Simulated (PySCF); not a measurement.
C₅H₁₂B (charge −1): geometry relaxation

The run: geometry relaxation of C₅H₁₂B, charge −1. Method and program: PBE0-D3(BJ)/ma-def2-SVP geometry optimisation, gas phase (PySCF 2.14.0).

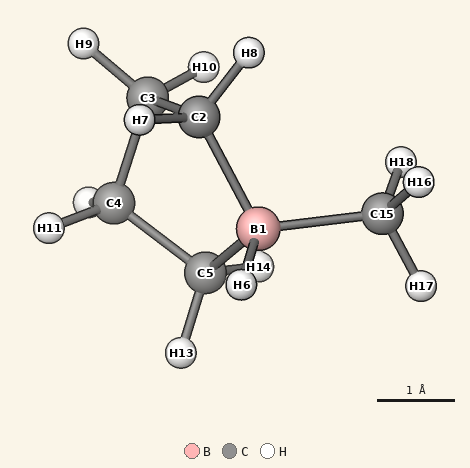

*The input geometry (ball-and-stick view, seen at a tilt; atoms are numbered from 1 in the order of the input).*

Summary

```tsv
quantity	value
outcome	converged
total energy	−222.216145 hartree
point group	C1
hardware	1 CPU thread, shared host
wall time	35 s
peak memory	0.71 GiB
```

Input file
```
{"job": {"xc": "PBE0", "basis": "ma-def2-SVP", "d3": "d3bj", "grid": 1, "kind": "geom"}, "charge": -1, "multiplicity": 1}
B     -0.032231     1.436057     0.196027
C      1.279424     0.417048     0.103442
C      0.705296    -0.988538     0.272266
C     -0.645957    -0.945003    -0.431097
C     -1.290209     0.359755     0.034325
H     -0.021788     2.261270    -0.703738
H      1.770734     0.476639    -0.875948
H      2.061244     0.601389     0.849741
H      1.353731    -1.785345    -0.127431
H      0.546324    -1.196060     1.335654
H     -0.478587    -0.906785    -1.513299
H     -1.252525    -1.840972    -0.220566
H     -2.078480     0.662795    -0.665588
H     -1.787269     0.181269     0.995483
C     -0.099267     2.200786     1.654084
H      0.739264     2.888001     1.801827
H     -1.012261     2.793798     1.764098
H     -0.079325     1.497710     2.490750
```

The first line tells a small driver script what to run in PySCF; the rest is the geometry in Å.

Launched with:
```bash
OMP_NUM_THREADS=1 python <driver script> task.json out
```

Output
```
step   0  E = -222.21408643  max force = 0.014506
step   1  E = -222.21609915  max force = 0.002566
step   2  E = -222.21614178  max force = 0.000194
step   3  E = -222.21614460  max force = 0.000115
optimisation converged
```

Trajectory as extended XYZ (Å, eV, eV/Å), 4 frames, from step=0 to step=3
```
18
Properties=species:S:1:pos:R:3:forces:R:3 step=0 energy=-6046.75328
B    -0.0322    1.4361    0.1960   -0.0183  -0.3427   0.7460
C     1.2794    0.4170    0.1034   -0.1812  -0.1115   0.0316
C     0.7053   -0.9885    0.2723    0.0236   0.1475  -0.4247
C    -0.6460   -0.9450   -0.4311   -0.0394   0.0438   0.4372
C    -1.2902    0.3598    0.0343    0.1975  -0.0542  -0.3747
H    -0.0218    2.2613   -0.7037    0.0065   0.4698  -0.5050
H     1.7707    0.4766   -0.8760    0.1629   0.0561  -0.3350
H     2.0612    0.6014    0.8497    0.2894   0.1843   0.2456
H     1.3537   -1.7853   -0.1274    0.1426  -0.2556   0.0231
H     0.5463   -1.1961    1.3357   -0.0718  -0.1319   0.3822
H    -0.4786   -0.9068   -1.5133    0.0613  -0.0366  -0.3816
H    -1.2525   -1.8410   -0.2206   -0.1251  -0.2574  -0.0707
H    -2.0785    0.6628   -0.6656   -0.2762   0.1866  -0.1636
H    -1.7873    0.1813    0.9955   -0.1725  -0.0178   0.4161
C    -0.0993    2.2008    1.6541    0.0373  -0.0453  -0.5430
H     0.7393    2.8880    1.8018    0.3789   0.3105   0.0613
H    -1.0123    2.7938    1.7641   -0.4217   0.2634   0.0597
H    -0.0793    1.4977    2.4907    0.0064  -0.4089   0.3955
18
Properties=species:S:1:pos:R:3:forces:R:3 step=1 energy=-6046.80805
B    -0.0321    1.4312    0.2180    0.0011   0.0837  -0.1320
C     1.2855    0.4104    0.1020    0.0894   0.0211   0.0173
C     0.7073   -0.9974    0.2666    0.0307  -0.0765   0.0600
C    -0.6474   -0.9525   -0.4390   -0.0219  -0.0657  -0.0777
C    -1.2952    0.3539    0.0261   -0.0865   0.0151   0.0471
H    -0.0189    2.2871   -0.7140    0.0004  -0.0649   0.0718
H     1.7691    0.4824   -0.8933   -0.0264   0.0163   0.0120
H     2.0846    0.6127    0.8442   -0.0194   0.0079  -0.0153
H     1.3566   -1.8172   -0.1088   -0.0181   0.0108   0.0150
H     0.5345   -1.2072    1.3426    0.0024   0.0087  -0.0475
H    -0.4696   -0.9107   -1.5336   -0.0029  -0.0016   0.0459
H    -1.2530   -1.8660   -0.2567    0.0176   0.0195  -0.0130
H    -2.0925    0.6823   -0.6679    0.0125   0.0181   0.0105
H    -1.7970    0.1759    1.0026    0.0240   0.0086  -0.0233
C    -0.0999    2.2098    1.6620   -0.0053   0.0195   0.0853
H     0.7480    2.9089    1.8133   -0.0134  -0.0174  -0.0163
H    -1.0271    2.8080    1.7803    0.0170  -0.0196  -0.0125
H    -0.0770    1.4954    2.5138   -0.0010   0.0164  -0.0274
18
Properties=species:S:1:pos:R:3:forces:R:3 step=2 energy=-6046.80921
B    -0.0319    1.4316    0.2170   -0.0012   0.0040  -0.0060
C     1.2874    0.4099    0.1048    0.0060  -0.0002   0.0002
C     0.7070   -0.9992    0.2669    0.0015  -0.0023   0.0017
C    -0.6462   -0.9516   -0.4449   -0.0010  -0.0043  -0.0013
C    -1.2963    0.3533    0.0275   -0.0050   0.0016  -0.0004
H    -0.0180    2.2834   -0.7110   -0.0002  -0.0077   0.0072
H     1.7686    0.4851   -0.8909   -0.0041   0.0030   0.0019
H     2.0846    0.6139    0.8473   -0.0021   0.0029   0.0006
H     1.3557   -1.8201   -0.1051   -0.0015  -0.0004   0.0020
H     0.5288   -1.2079    1.3408   -0.0018   0.0000  -0.0048
H    -0.4637   -0.9022   -1.5369    0.0014   0.0016   0.0032
H    -1.2510   -1.8664   -0.2711    0.0014   0.0003  -0.0031
H    -2.0951    0.6866   -0.6620    0.0018   0.0041   0.0022
H    -1.7920    0.1720    1.0052    0.0052   0.0002  -0.0005
C    -0.1011    2.2097    1.6638   -0.0002   0.0013   0.0100
H     0.7457    2.9096    1.8124   -0.0039  -0.0032  -0.0031
H    -1.0295    2.8050    1.7803    0.0034  -0.0042  -0.0025
H    -0.0766    1.4948    2.5138    0.0004   0.0033  -0.0073
18
Properties=species:S:1:pos:R:3:forces:R:3 step=3 energy=-6046.80929
B    -0.0323    1.4312    0.2188   -0.0015  -0.0043   0.0059
C     1.2879    0.4103    0.1076   -0.0020  -0.0013  -0.0007
C     0.7074   -0.9995    0.2653    0.0004   0.0033  -0.0023
C    -0.6443   -0.9500   -0.4496   -0.0010   0.0005   0.0037
C    -1.2958    0.3524    0.0276    0.0032   0.0004  -0.0031
H    -0.0180    2.2825   -0.7087   -0.0002   0.0017  -0.0023
H     1.7703    0.4884   -0.8871    0.0010   0.0005   0.0001
H     2.0833    0.6138    0.8521   -0.0005  -0.0003   0.0015
H     1.3568   -1.8198   -0.1065    0.0004  -0.0001  -0.0007
H     0.5261   -1.2103    1.3381   -0.0011  -0.0010   0.0004
H    -0.4591   -0.8953   -1.5408    0.0010   0.0017  -0.0015
H    -1.2486   -1.8662   -0.2817    0.0002   0.0000  -0.0007
H    -2.0957    0.6880   -0.6593   -0.0004   0.0004   0.0004
H    -1.7889    0.1675    1.0058    0.0006  -0.0015   0.0009
C    -0.1035    2.2088    1.6657    0.0004   0.0000  -0.0028
H     0.7419    2.9101    1.8141   -0.0001   0.0010   0.0006
H    -1.0330    2.8021    1.7815   -0.0010  -0.0001   0.0000
H    -0.0778    1.4936    2.5151    0.0005  -0.0009   0.0004
```

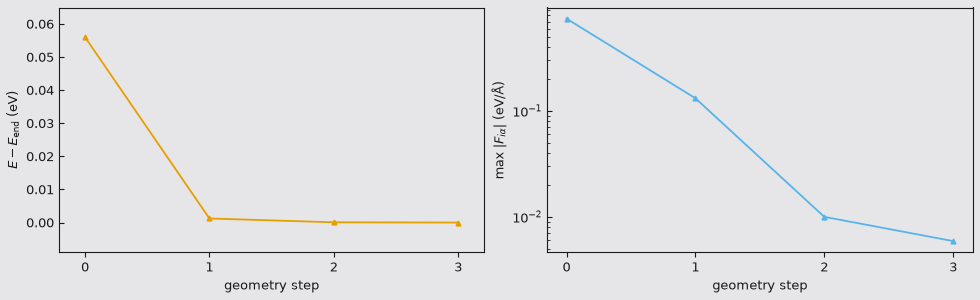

*Progress of the relaxation, step by step (steps are counted from 0).*

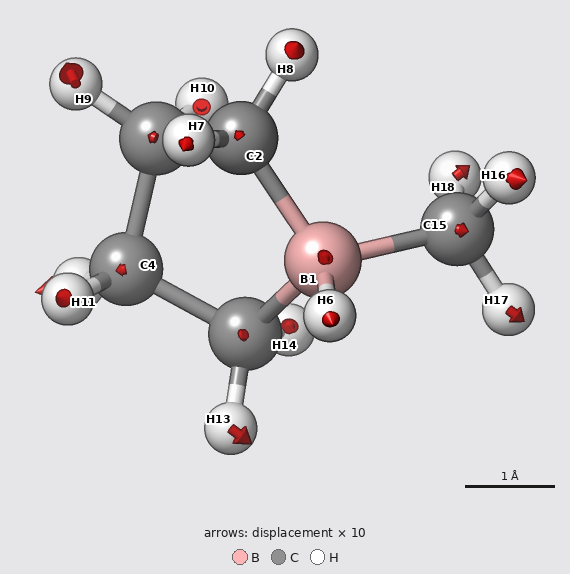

*The starting structure with the displacements as red arrows, magnified 10 times (ball-and-stick view, seen at a tilt). The two geometries are laid on each other by the best rigid fit.*

H12 moves most after the best rigid fit: 0.053 Å. By element the largest moves are H 0.053 Å, B 0.019 Å, C 0.015 Å. Among the contacts that change: B1–H6 1.221 → 1.259 Å, C15–H16 1.094 → 1.108 Å, C2–H7 1.097 → 1.108 Å, B1–C2 1.664 → 1.673 Å. After 3 geometry steps the energy has fallen by 0.056 eV. Largest force component: 0.75 eV/Å at the start, 0.0059 eV/Å at the end. (Atoms are counted from 1 in the order of the input.)

Hardware used: one thread of Intel Xeon Platinum 8488C. The machine was shared with other jobs.
